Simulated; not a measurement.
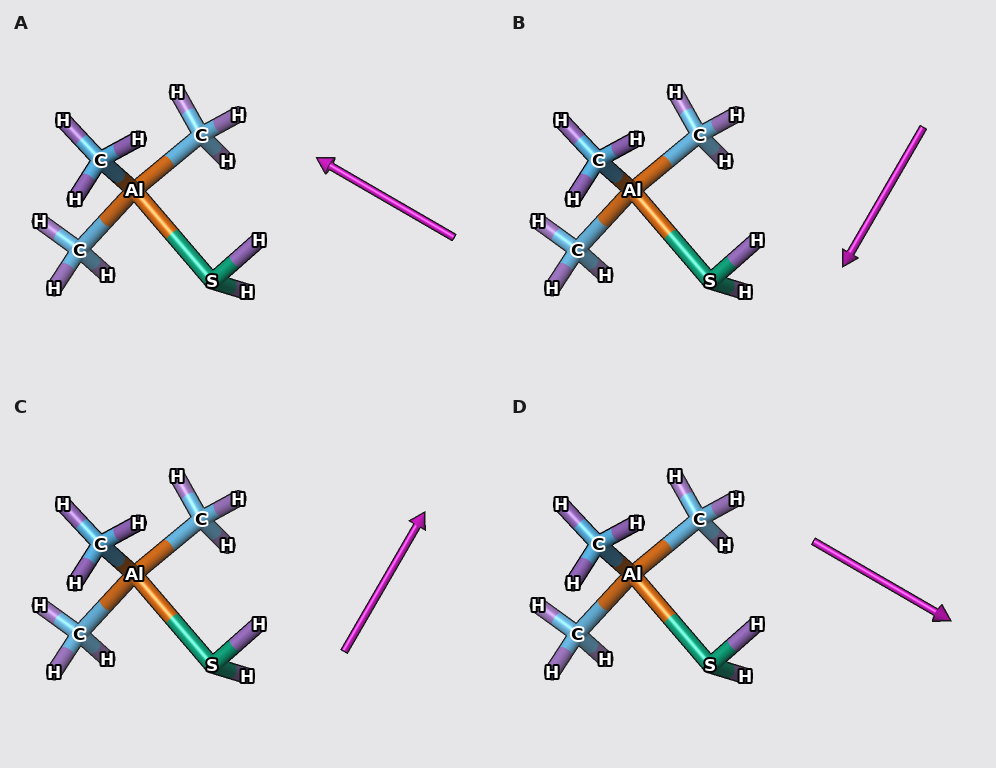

The same molecule four times, each with an arrow. The computed structure is the end point of a PBE0-D4/def2-TZVP optimisation. Properties computed with RKS PBE0-D4/def2-TZVP.

Question: Which arrow points along the dipole moment, from the negative to the positive end?

Answer: D. The dipole moment is 3.04 D.

Timing: the PBE0-D4/def2-TZVP run behind this (16 atoms in its input) needed 74 s of wall time on 8 threads of Arm Neoverse V1. The host was shared, and the program was a development build.
